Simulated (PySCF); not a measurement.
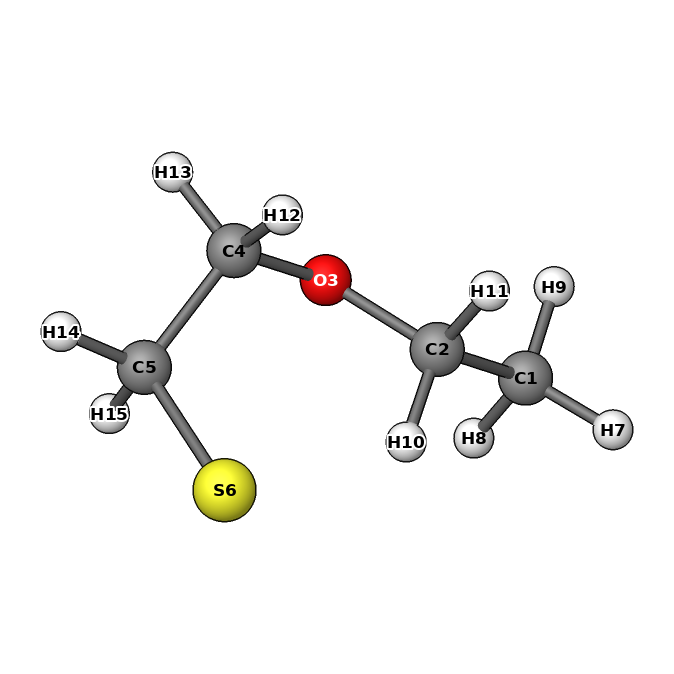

The questions are on Mulliken spin populations. The species is neutral and a spin doublet. The geometry was computed by an optimisation with GFN2-xTB. No frequency run is at hand to confirm it as a minimum. Method: UKS B3LYP, pcH-1 on C H O S, non-relativistic (PySCF 2.14.0).

Give the Mulliken spin populations atom by atom.

```csv
atom,value (e)
C1,0.00
C2,0.04
O3,0.04
C4,0.02
C5,−0.03
S6,0.89
H7,0.00
H8,0.00
H9,0.01
H10,−0.01
H11,0.00
H12,0.00
H13,0.01
H14,0.04
H15,0.00
```

The run warned: orbitally degenerate or nearly so: second-order g, spin-orbit hyperfine and D do not apply.

Mulliken values depend strongly on the basis set.

Run time: the PySCF run behind this (15 atoms in its input) needed 45 s of wall time on one thread of Arm Neoverse V2, with a peak memory of 0.99 GiB. The host was shared with other jobs, which can slow a run.
